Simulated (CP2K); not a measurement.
# 2-mercaptopyrimidine: C 1s absorption

The C K edge of one free molecule of 2-mercaptopyrimidine (C₄H₄N₂S), computed by linear-response time-dependent DFT in CP2K (PBE with 45 % exact exchange, aug-cc-pVDZ basis) at a relaxed geometry; the core level is corrected by the GW2X method. Each line is drawn as a Gaussian of 0.6 eV full width. Dashed lines mark the ionisation thresholds.

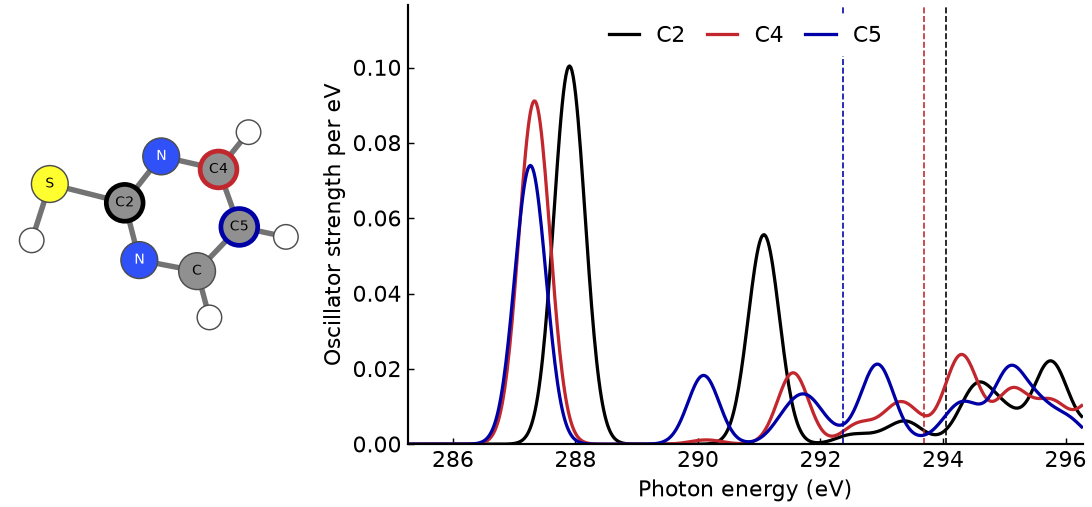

The first maxima lie at 287.3 eV for C5 (bonded to two C and H), 287.3 eV for C4 (bonded to C, N and H) and 287.9 eV for C2 (bonded to two N and S). The level of C2 is the deepest: its ionisation energy, 294.0 eV, exceeds that of C5 by 1.7 eV. C4 stands for two atoms with the same bonds; the curves are for one atom. Against measured spectra such C 1s lines come out up to 2.5 eV too high, by how much varies from molecule to molecule. Vibrations aren't included. Past the threshold the finite basis replaces the continuum by separate lines, which shouldn't be read one by one.

Run time: 38 s on 2 threads of Arm Neoverse V2, shared host (CP2K, core-level spectrum, PBEh(45%), all-electron, C4H4N2S, 11 atoms, basis aug-cc-pVDZ).
